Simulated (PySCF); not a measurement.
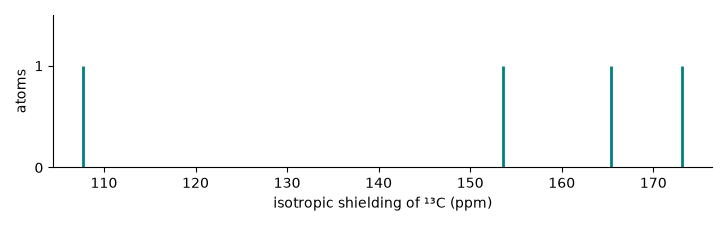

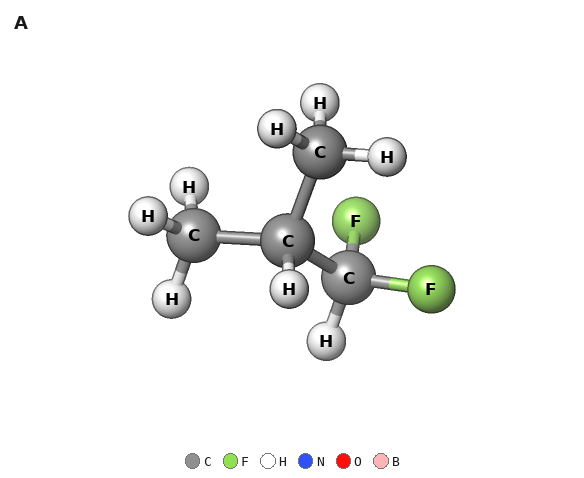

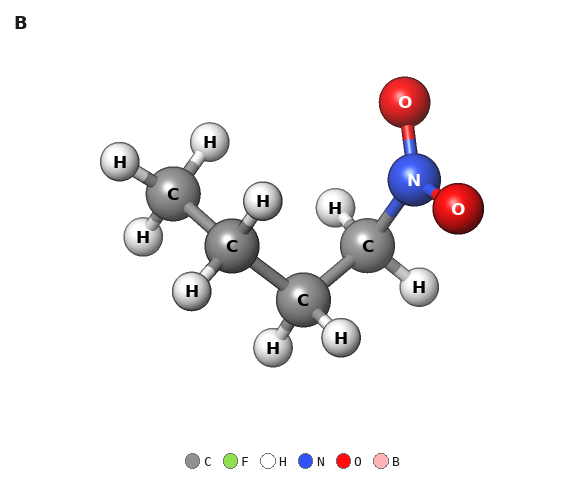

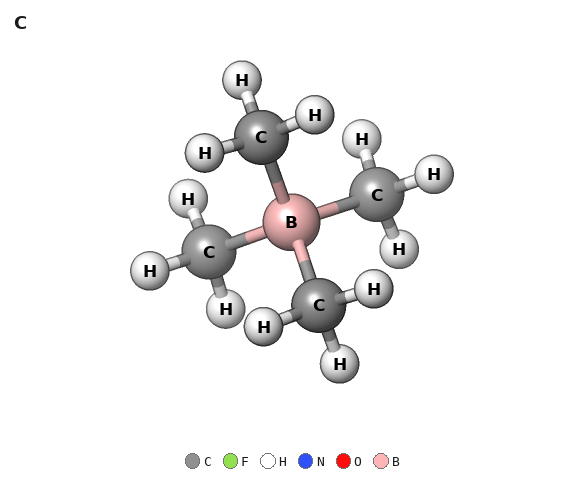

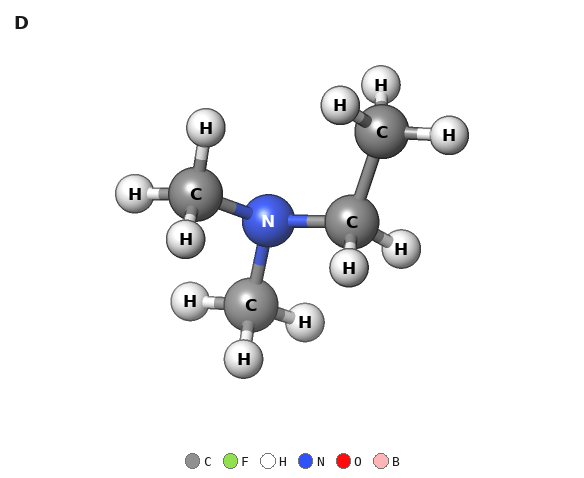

The sticks are computed shieldings of one of the molecules, for one fixed geometry (PBE0-D3(BJ)/def2-TZVP) without averaging over rotations. Low shielding means a high chemical shift. Method: GIAO ωB97X-D/pcSseg-2 NMR shielding, non-relativistic, gas phase (PySCF 2.14.0).

### Match the spectrum to a structure.

B, `CCCC[N+](=O)[O-]`. Its 4 C atoms give lines at 107.7, 153.5, 165.4, 173.1 ppm.

Cost: 4 timed runs behind this (wB97X-D/pcSseg-2 NMR shielding; inputs of 14 to 17 atoms) took 59 to 91 s of wall time each, on one thread of Arm Neoverse V1. The hosts were shared, so the times are rough.
